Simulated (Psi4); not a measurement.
**Property calculation, with input and output: BH5S**

- system: BH5S, SMILES [BH3-][SH2+]
- method: PBE/def2-TZVP, RKS (Psi4 1.11)

The geometry comes from this level: PBE0-D4/def2-TZVP.

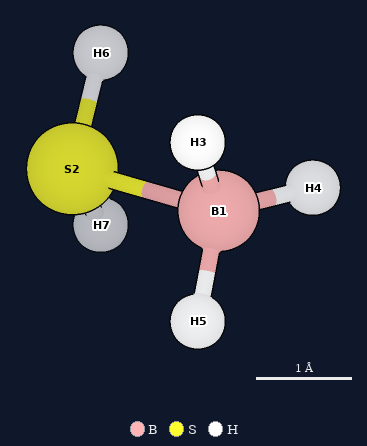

Figure 1. The structure (ball-and-stick view, seen at an oblique angle; atoms are numbered from 1 in the order of the input). Bond lengths as drawn: B–H 1.20 to 1.21 Å, B–S 1.98 Å and H–S 1.35 Å.

The input (input.in):
```
memory 1600 mb

molecule mol {
  0 1
  B     -0.525600    -0.461500    -0.504300
  S      0.568600     0.977600     0.290900
  H     -1.623200     0.036400    -0.431500
  H     -0.344400    -1.447600     0.159700
  H     -0.075400    -0.482100    -1.624500
  H      0.286000     0.903800     1.604900
  H      1.775400     0.405500     0.458900
  units angstrom
  symmetry c1
}

set globals {
  basis def2-TZVP
  puream true
  scf_type pk
  dft_radial_points 150
  dft_spherical_points 974
}

E, wfn = energy("pbe", return_wfn=True)
oeprop(wfn, "DIPOLE", "QUADRUPOLE", "MULLIKEN_CHARGES", "LOWDIN_CHARGES", title="PBE")
```

Launched with:
```bash
psi4 input.in input.out -n 1
```

Log:
```
Psi4 1.11 release

   => Loading Basis Set <=

    Name: DEF2-TZVP
    Role: ORBITAL
    Keyword: BASIS

         ---------------------------------------------------------
                                   SCF
                              RKS Reference
                        1 Threads,   1525 MiB Core
         ---------------------------------------------------------

  ==> Geometry <==

    Molecular point group: c1
    Full point group: C1

    Geometry (in Angstrom), charge = 0, multiplicity = 1:

       Center              X                  Y                   Z               Mass
    ------------   -----------------  -----------------  -----------------  -----------------
         B           -0.784059872657    -0.994325181625    -0.585879603839    11.009305360000
         S            0.310140127343     0.444774818375     0.209320396161    31.972071174400
         H           -1.881659872657    -0.496425181625    -0.513079603839     1.007825032230
         H           -0.602859872657    -1.980425181625     0.078120396161     1.007825032230
         H           -0.333859872657    -1.014925181625    -1.706079603839     1.007825032230
         H            0.027540127343     0.370974818375     1.523320396161     1.007825032230
         H            1.516940127343    -0.127325181625     0.377320396161     1.007825032230

  Running in c1 symmetry.

  Rotational constants: A =      2.24717  B =      0.36874  C =      0.36533 [cm^-1]
  Rotational constants: A =  67368.48668  B =  11054.67739  C =  10952.24697 [MHz]
  Nuclear repulsion =   54.745215361580158

  Charge       = 0
  Multiplicity = 1
  Electrons    = 26
  Nalpha       = 13
  Nbeta        = 13

  ==> Algorithm <==

  SCF Algorithm Type is PK.
  DIIS enabled.
  MOM disabled.
  Fractional occupation disabled.
  Guess Type is SAD.
  Energy threshold   = 1.00e-06
  Density threshold  = 1.00e-06
  Integral threshold = 1.00e-12

  ==> Primary Basis <==

  Basis Set: DEF2-TZVP
    Blend: DEF2-TZVP
    Number of shells: 44
    Number of basis functions: 98
    Number of Cartesian functions: 108
    Spherical Harmonics?: true
    Max angular momentum: 3

  ==> DFT Potential <==

   => LibXC <=

    Version 7.1.2

   => Composite Functional: PBE <=

    PBE GGA Exchange-Correlation Functional

    Deriv               =              1
    GGA                 =           TRUE
    Meta                =          FALSE

    Exchange Hybrid     =          FALSE
    MP2 Hybrid          =          FALSE

   => Exchange Functionals <=

    1.0000     XC_GGA_X_PBE

   => Correlation Functionals <=

    1.0000     XC_GGA_C_PBE

   => LibXC Density Thresholds  <==

    XC_GGA_C_PBE:  1.00E-12
    XC_GGA_X_PBE:  1.00E-15

   => Molecular Quadrature <=

    Radial Scheme          =       TREUTLER
    Pruning Scheme         =           NONE
    Nuclear Scheme         =       TREUTLER

    Blocking Scheme        =         OCTREE
    BS radius alpha        =              1
    Pruning alpha          =              1
    Radial Points          =            150
    Spherical Points       =            974
    Total Points           =         974451
    Total Blocks           =           6487
    Max Points             =            256
    Max Functions          =             97
    Weights Tolerance      =       1.00E-15

  ==> Integral Setup <==

  Using in-core PK algorithm.
   Calculation information:
      Number of atoms:                   7
      Number of AO shells:              44
      Number of primitives:             77
      Number of atomic orbitals:       108
      Number of basis functions:        98

      Integral cutoff                 1.00e-12
      Number of threads:                 1

  Performing in-core PK
  Using 23537052 doubles for integral storage.
  We computed 476251 shell quartets total.
  Whereas there are 490545 unique shell quartets.

  ==> DiskJK: Disk-Based J/K Matrices <==

    J tasked:                  Yes
    K tasked:                   No
    wK tasked:                  No
    Memory [MiB]:              703
    Schwarz Cutoff:          1E-12

  Cached 16.7% of DFT collocation blocks in 0.386 [GiB].

  Minimum eigenvalue in the overlap matrix is 2.3826055642E-03.
  Reciprocal condition number of the overlap matrix is 3.6815747263E-04.
    Using symmetric orthogonalization.

  ==> Pre-Iterations <==

  SCF Guess: Superposition of Atomic Densities via on-the-fly atomic UHF (no occupation information).

   -------------------------
    Irrep   Nso     Nmo
   -------------------------
     A         98      98
   -------------------------
    Total      98      98
   -------------------------

  ==> Iterations <==

                        Total Energy        Delta E     RMS |[F,P]|

   @RKS iter SAD:  -425.47686894945309   -4.25477e+02   0.00000e+00
   @RKS iter   1:  -425.50249983703475   -2.56309e-02   7.36222e-03 ADIIS/DIIS
   @RKS iter   2:  -425.04903701356250    4.53463e-01   9.58673e-03 ADIIS/DIIS
   @RKS iter   3:  -425.79546774652698   -7.46431e-01   1.62639e-03 ADIIS/DIIS
   @RKS iter   4:  -425.81003583062460   -1.45681e-02   7.03078e-04 ADIIS/DIIS
   @RKS iter   5:  -425.81244544168953   -2.40961e-03   1.64903e-04 ADIIS/DIIS
   @RKS iter   6:  -425.81257740948473   -1.31968e-04   4.95818e-05 DIIS
   @RKS iter   7:  -425.81259096653247   -1.35570e-05   6.78557e-06 DIIS
   @RKS iter   8:  -425.81259122024437   -2.53712e-07   2.14962e-06 DIIS
   @RKS iter   9:  -425.81259124899822   -2.87538e-08   3.82469e-07 DIIS
  Energy and wave function converged.

  ==> Post-Iterations <==

   Electrons on quadrature grid:
      Ntotal   =   25.9999999894 ; deviation = -1.063e-08

    Orbital Energies [Eh]
    ---------------------

    Doubly Occupied:

       1A    -88.114959     2A     -7.741281     3A     -6.452661
       4A     -5.762213     5A     -5.759470     6A     -5.753728
       7A     -0.742242     8A     -0.465559     9A     -0.452523
      10A     -0.369806    11A     -0.294855    12A     -0.267209
      13A     -0.257795

    Virtual:

      14A     -0.050036    15A     -0.034756    16A      0.012156
      17A      0.077329    18A      0.089071    19A      0.092768
      20A      0.111927    21A      0.127302    22A      0.133637
      23A      0.165850    24A      0.181070    25A      0.212608
      26A      0.244694    27A      0.244969    28A      0.266184
      29A      0.316434    30A      0.336938    31A      0.385839
      32A      0.432406    33A      0.438355    34A      0.490950
      35A      0.557725    36A      0.558113    37A      0.567930
      38A      0.593974    39A      0.672487    40A      0.696429
      41A      0.713613    42A      0.726906    43A      0.782059
      44A      0.918823    45A      0.928067    46A      1.055303
      47A      1.185639    48A      1.243033    49A      1.257816
      50A      1.292402    51A      1.303271    52A      1.331246
      53A      1.370221    54A      1.411517    55A      1.494485
      56A      1.507310    57A      1.526259    58A      1.569467
      59A      1.608314    60A      1.661725    61A      1.681344
      62A      1.692943    63A      1.701485    64A      1.735387
      65A      1.759845    66A      1.767928    67A      1.825307
      68A      1.882230    69A      1.888872    70A      1.905019
      71A      1.915192    72A      2.083631    73A      2.108666
      74A      2.120032    75A      2.143151    76A      2.236328
      77A      2.293400    78A      2.320424    79A      2.486789
      80A      2.492727    81A      2.506196    82A      2.522837
      83A      2.571469    84A      2.697554    85A      2.719116
      86A      2.767392    87A      2.915616    88A      2.954024
      89A      2.972188    90A      2.991283    91A      3.030970
      92A      3.049245    93A      3.210291    94A      8.698079
      95A      8.715288    96A      9.091978    97A     14.400254
      98A     18.799137

    Final Occupation by Irrep:
              A
    DOCC [    13 ]
    NA   [    13 ]
    NB   [    13 ]

  @RKS Final Energy:  -425.81259124899822

   => Energetics <=

    Nuclear Repulsion Energy =             54.7452153615801578
    One-Electron Energy =                -694.0210605530969588
    Two-Electron Energy =                 244.8100476018272786
    DFT Exchange-Correlation Energy =     -31.3467936593086201
    Empirical Dispersion Energy =           0.0000000000000000
    VV10 Nonlocal Energy =                  0.0000000000000000
    Total Energy =                       -425.8125912489982170

Computation Completed

Properties will be evaluated at   0.000000,   0.000000,   0.000000 [a0]

Properties computed using the SCF density matrix

 Multipole Moments:

 ------------------------------------------------------------------------------------
     Multipole            Electronic (a.u.)      Nuclear  (a.u.)        Total (a.u.)
 ------------------------------------------------------------------------------------

 L = 1.  Multiply by 2.5417464519 to convert [e a0] to [Debye]
 Dipole X            :          1.3834789           -0.4383346            0.9451443
 Dipole Y            :          2.8143022           -2.0850382            0.7292640
 Dipole Z            :          0.5715600            0.3388852            0.9104451
 Magnitude           :                                                    1.5013441

 ------------------------------------------------------------------------------------

	total time  =         53 seconds =       0.88 minutes

Properties will be evaluated at   0.000000,   0.000000,   0.000000 [a0]

Properties computed using the PBE density matrix

 Multipole Moments:

 ------------------------------------------------------------------------------------
     Multipole            Electronic (a.u.)      Nuclear  (a.u.)        Total (a.u.)
 ------------------------------------------------------------------------------------

 L = 1.  Multiply by 2.5417464519 to convert [e a0] to [Debye]
 Dipole X            :          1.3834789           -0.4383346            0.9451443
 Dipole Y            :          2.8143022           -2.0850382            0.7292640
 Dipole Z            :          0.5715600            0.3388852            0.9104451
 Magnitude           :                                                    1.5013441

 L = 2.  Multiply by 1.3450342976 to convert [e a0^2] to [Debye ang]
 Quadrupole XX       :        -55.8728877           39.0322811          -16.8406066
 Quadrupole XY       :        -31.4319920           29.9579118           -1.4740802
 Quadrupole XZ       :        -19.8483924           19.4186791           -0.4297134
 Quadrupole YY       :        -67.6873416           48.0702324          -19.6171092
 Quadrupole YZ       :        -24.4575056           24.1082215           -0.3492842
 Quadrupole ZZ       :        -45.2061661           28.7836817          -16.4224844
 Traceless XX        :          0.3825775            0.4035493            0.7861268
 Traceless YY        :        -11.4318765            9.4415007           -1.9903758
 Traceless ZZ        :         11.0492990           -9.8450500            1.2042490

 ------------------------------------------------------------------------------------
  Mulliken Charges: (a.u.)
   Center  Symbol    Alpha    Beta     Spin     Total
       1     B     2.66365  2.66365  0.00000 -0.32730
       2     S     8.01455  8.01455  0.00000 -0.02909
       3     H     0.50302  0.50302  0.00000 -0.00604
       4     H     0.50038  0.50038  0.00000 -0.00076
       5     H     0.50302  0.50302  0.00000 -0.00605
       6     H     0.40768  0.40768  0.00000  0.18464
       7     H     0.40770  0.40770  0.00000  0.18460

   Total alpha = 13.00000, Total beta = 13.00000, Total charge =  0.00000

  Lowdin Charges: (a.u.)
   Center  Symbol    Alpha    Beta     Spin     Total
       1     B     2.95597  2.95597  0.00000 -0.91194
       2     S     7.69109  7.69109  0.00000  0.61783
       3     H     0.47341  0.47341  0.00000  0.05317
       4     H     0.47971  0.47971  0.00000  0.04058
       5     H     0.47343  0.47343  0.00000  0.05314
       6     H     0.46318  0.46318  0.00000  0.07364
       7     H     0.46321  0.46321  0.00000  0.07358

  Total alpha = 13.00000, Total beta = 13.00000, Total charge =  0.00000

    Psi4 run time: 0:00:53.37
```

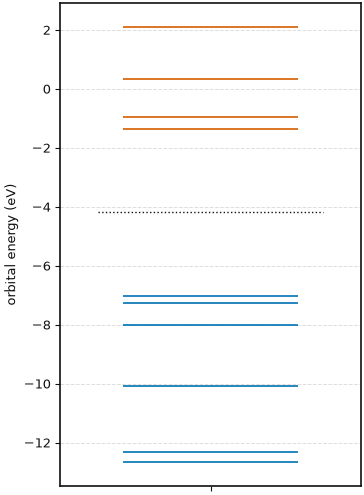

Figure 2. Orbital energies near the frontier; the dotted line parts filled from empty levels, and levels within 0.02 eV of each other stand side by side. Highest filled −7.01 eV, lowest empty −1.36 eV, 5.65 eV apart.

Key numbers:

```csv
quantity,value
outcome,converged
total energy,−425.812591 hartree
basis functions,98
HOMO,−7.01 eV
LUMO,−1.36 eV
dipole moment,3.82 D
hardware,"1 thread of AMD EPYC (Zen 3), 16 GiB of memory available, shared host"
wall time,57 s
peak memory,0.87 GiB
```
